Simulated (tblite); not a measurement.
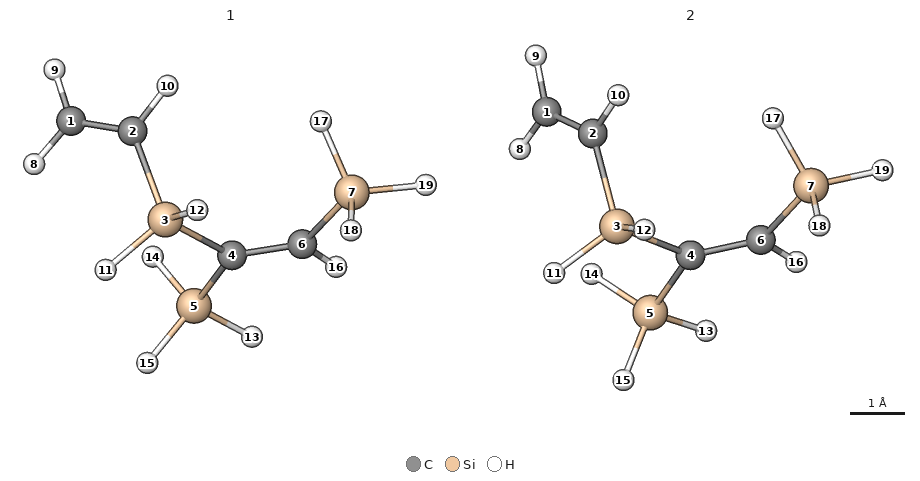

Two geometries of C4H12Si3, drawn at one scale. One is the start of a relaxation, the other its converged end. Style: ball-and-stick. Shown at a tilt.

All numbers below come from GFN2-xTB geometry optimisation, gas phase in tblite 0.8.0. 

Which of the two is the end point?

Answer. Structure 1 is the relaxed one. After 133 geometry steps the energy has fallen by 23.0 kJ/mol. H8 moves most after the best rigid fit: 0.86 Å. By element the largest moves are H 0.86 Å, C 0.37 Å, Si 0.22 Å. Some distances before and after: C2–Si3 1.843 → 1.884 Å, C4–Si5 1.862 → 1.894 Å, Si3–H12 1.489 → 1.468 Å, C1–C2 1.343 → 1.323 Å. Bond angles that change, for instance: Si3–C4–Si5 107.7° → 116.3°, Si3–C4–C6 128.5° → 123.2°, Si7–C6–H16 110.3° → 114.3°. Among other motions, groups turn about C2–Si3 by about 20°.

Run time: the GFN2-xTB geometry optimisation behind this (19 atoms in its input) took 2.9 s (wall time) on one thread of Intel Xeon at 2.7 GHz, with a peak memory of 0.18 GiB. The host was shared with other jobs.
